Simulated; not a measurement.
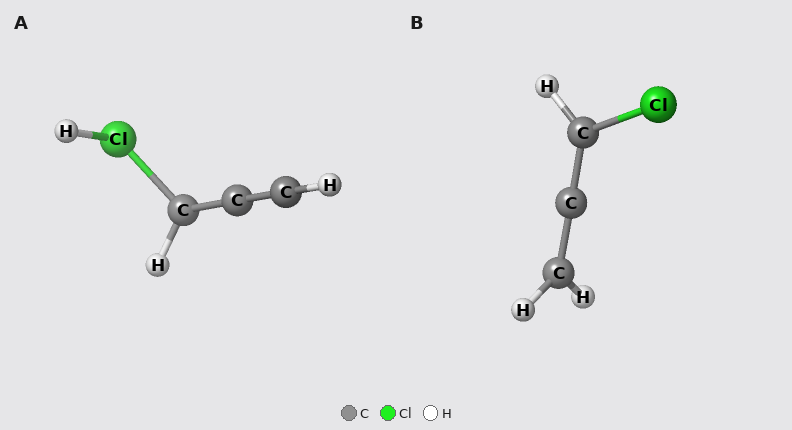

2 stationary structures of one formula. Geometries: PBE0-D4/def2-TZVP. Electronic energies: RHF-CCSD(T) (frozen core)/def2-TZVPP, without zero-point energy. No frequency run is at hand to confirm each as a minimum. Each is one conformer, not always the lowest.

Which is lowest in energy, and by how much?

B is lowest (Cs); A lies 371.7 kJ/mol above it (C1).

Give E(B) − E(A) in kJ/mol at these levels too: ωB97M-V/def2-TZVPP; RHF-CCSD(T) (frozen core)/def2-TZVPP; r2SCAN-D4/def2-TZVPP; PBE0-D4/def2-TZVP; B3LYP-D4/def2-TZVPP; PBE-D4/def2-TZVPP; PBE0-D4/def2-TZVPP.

```tsv
level	E(B) − E(A) (kJ/mol)
ωB97M-V/def2-TZVPP	−370.5
RHF-CCSD(T) (frozen core)/def2-TZVPP	−371.7
r2SCAN-D4/def2-TZVPP	−356.9
PBE0-D4/def2-TZVP	−364.3
B3LYP-D4/def2-TZVPP	−362.6
PBE-D4/def2-TZVPP	−344.7
PBE0-D4/def2-TZVPP	−363.1
```

Cost: 14 timed runs behind this (inputs of 7 atoms) needed 1.4 to 33 s of wall time each (median 2.7 s), on 2 threads of Arm Neoverse V2. The hosts were shared, so the times are rough. The program was a development build.
